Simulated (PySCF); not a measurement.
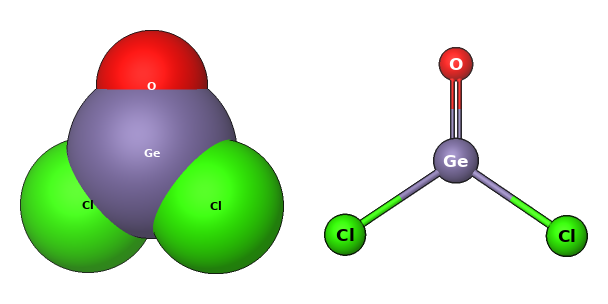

The same structure drawn twice, from different directions.

The computed structure is the end point of a PBE0/def2-TZVP optimisation.

**Count the atoms of each element.**

GeCl2O, 4 atoms: 1 germanium, 2 chlorine and 1 oxygen.

**How many atoms are distinct by symmetry?**

3: 1 Ge, 1 O, 2 Cl.

More results for the same structure follow; atom numbers are the same in all pictures, views and colours differ.

**Bond orders**

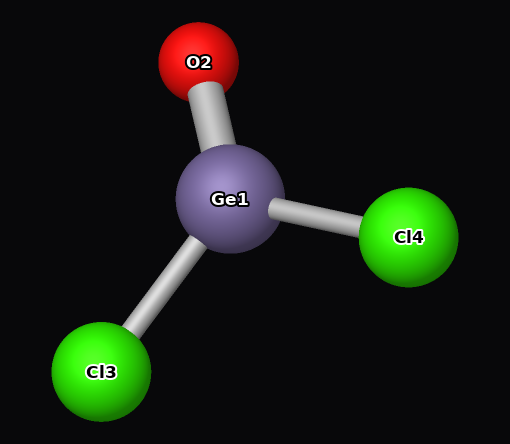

The thickness of each stick grows with its Mayer bond order. Method: PBE0/def2-TZVP (PySCF 2.14.0).

List the Mayer bond orders of Ge1–O2, Ge1–Cl3 (one bond of each equivalent set).

```json
{"bond": "Ge1–O2", "Mayer order": "2.02", "length (Å)": "1.623"}
{"bond": "Ge1–Cl3", "Mayer order": "1.10", "length (Å)": "2.110"}
```

**Vibrations**

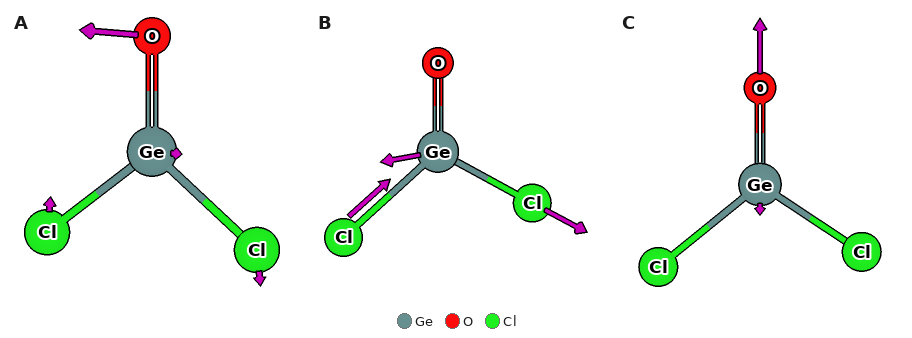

3 normal modes of one molecule or complex, as arrows. Harmonic vibrations computed with RKS-based PBE0, Ge def2-TZVP, O def2-TZVP, Cl def2-TZVP; non-relativistic; density fitting (PySCF 2.14.0) at a stationary point of the same level.

**Match the panels to the wavenumbers 214 cm⁻¹, 460 cm⁻¹, 1005 cm⁻¹.**

A: 214 cm⁻¹, Cl–Ge–O bending
B: 460 cm⁻¹, out-of-phase stretching of 2 Ge–Cl bonds
C: 1005 cm⁻¹, Ge–O stretching

**Dipole moment**

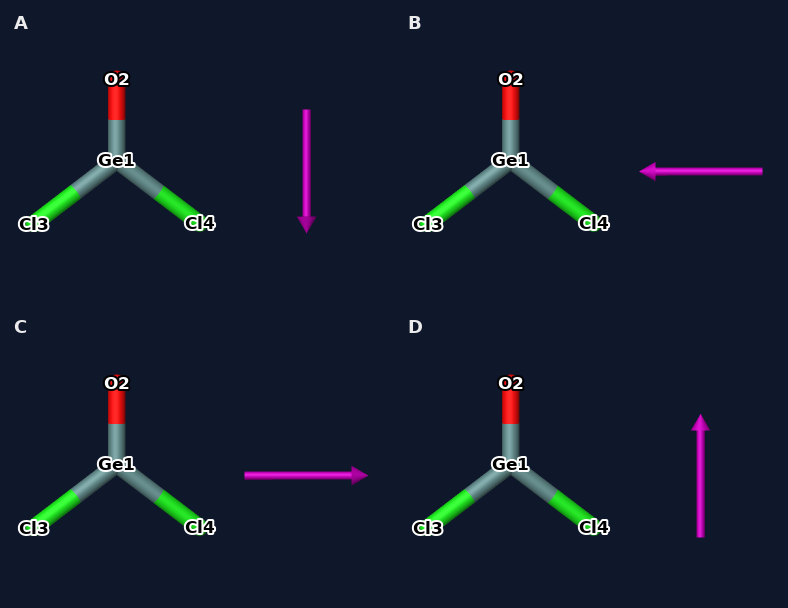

The same molecule four times, each with an arrow. Level of theory: RKS-based PBE0, Ge def2-TZVP, O def2-TZVP, Cl def2-TZVP; non-relativistic; density fitting (PySCF 2.14.0).

**Which arrow points along the dipole moment, from the negative to the positive end?**

A. The dipole moment is 2.72 D; it points from the side of O2 to the side of Cl3, Cl4 (the outermost atoms at the two ends).

Timing: the PySCF run behind this (4 atoms in its input) took 40 s of wall time on 4 threads of Arm Neoverse V2. The host was shared with other jobs, which can slow a run.
